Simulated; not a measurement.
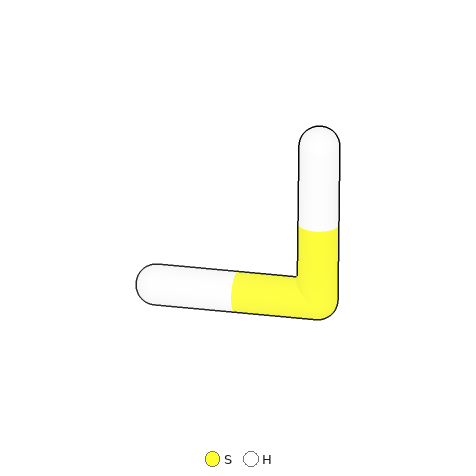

A stick model of a molecule.

The computed structure is the end point of a PBE0-D4/def2-TZVP optimisation.

Identify the structure.

It has 3 atoms: 2 hydrogen and 1 sulfur (H₂S). The point group is C2v. Coordination: 1 S bent.

The parts below concern this one geometry. Atoms keep their numbers from picture to picture.

Vibrations

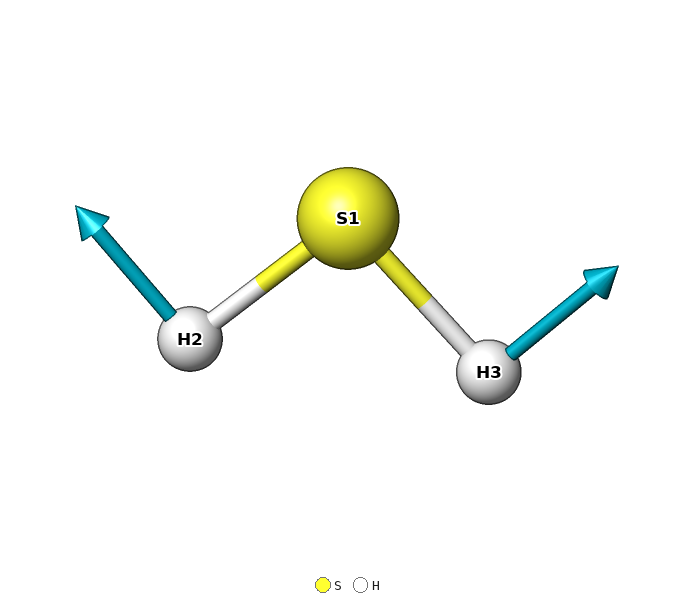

The arrows show one normal mode. Harmonic vibrations computed with RKS PBE0-D4/def2-TZVP at a stationary point of the same level.

Question: What kind of motion is it?

Answer: Mostly H–S–H bending.

Question: Estimate its harmonic wavenumber.

Answer: 1209 cm⁻¹; it is mode 1 of 3 counted from the lowest.

Dipole moment

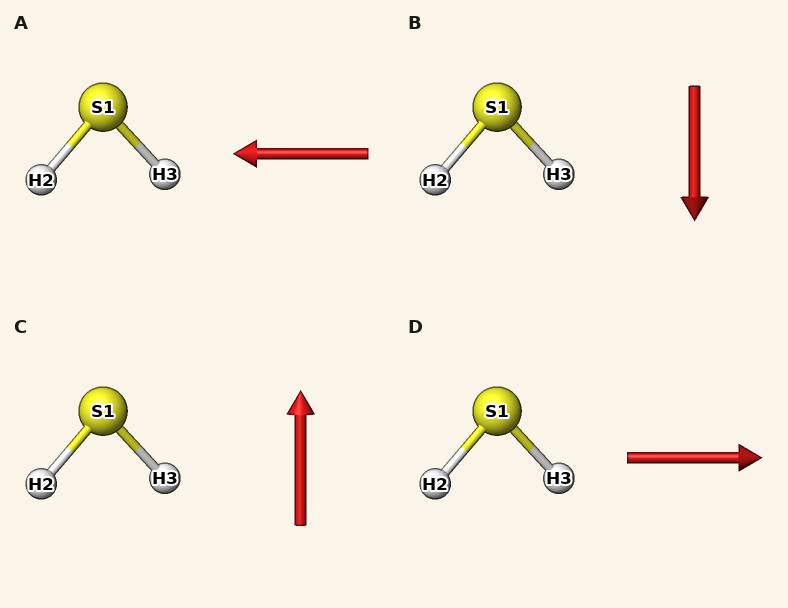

The same molecule four times, each with an arrow. Properties computed with RKS PBE0-D4/def2-TZVP.

Question: Which arrow points along the dipole moment, from the negative to the positive end?

Answer: B. The dipole moment is 1.16 D; it points from the side of S1 to the side of H2, H3 (the outermost atoms at the two ends).

Charges

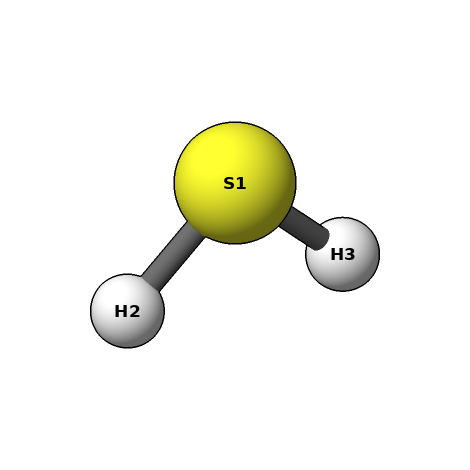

The questions are on Mulliken charges. Properties computed with RKS PBE0-D4/def2-TZVP.

Give the Mulliken charges atom by atom.

| atom | value (e) |
| --- | --- |
| S1 | −0.35 |
| H2 | 0.17 |
| H3 | 0.17 |

Mulliken values depend strongly on the basis set and can even reverse the polarity of a bond.

Wall time of the runs with 3 atoms in the input: PBE0-D4/def2-TZVP relaxation, 1.6 s; PBE0-D4/def2-TZVP vibrational analysis, 1.9 s. They ran on 2 threads (processor not recorded). The times give a sense of scale, and aren't a controlled comparison. The program was a development build.
